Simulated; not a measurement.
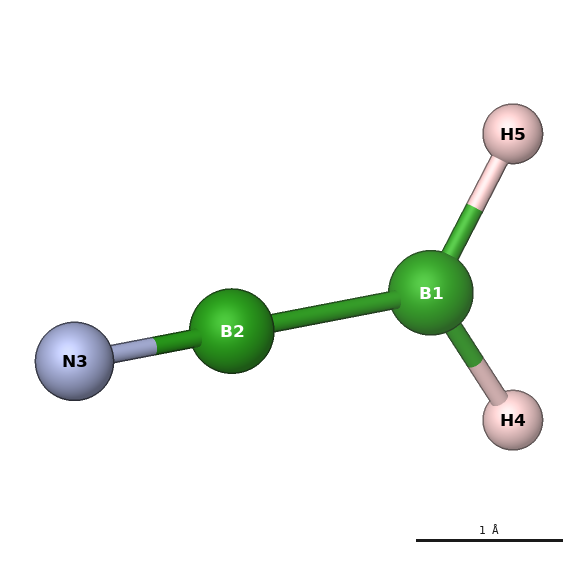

Orthographic view with a scale bar. State: charge −1, singlet. The geometry was computed by an optimisation with PBE-D4/def2-SVPD. No frequency run is at hand to confirm it as a minimum.

Reconstruct the coordinates (Å) as seen: x to the right, y up, z towards the viewer, origin at the mean of the atomic positions.

```xyz
5
B2H2N
B    0.54   0.10  -0.34
B   -0.83  -0.16   0.52
N   -1.91  -0.37   1.19
H    1.10  -0.77  -0.99
H    1.10   1.20  -0.39
```

The calculation behind this (5 atoms in its input) took 3.9 s of wall time on 2 threads of Arm Neoverse V2. The host was shared with other jobs. The program was a development build.
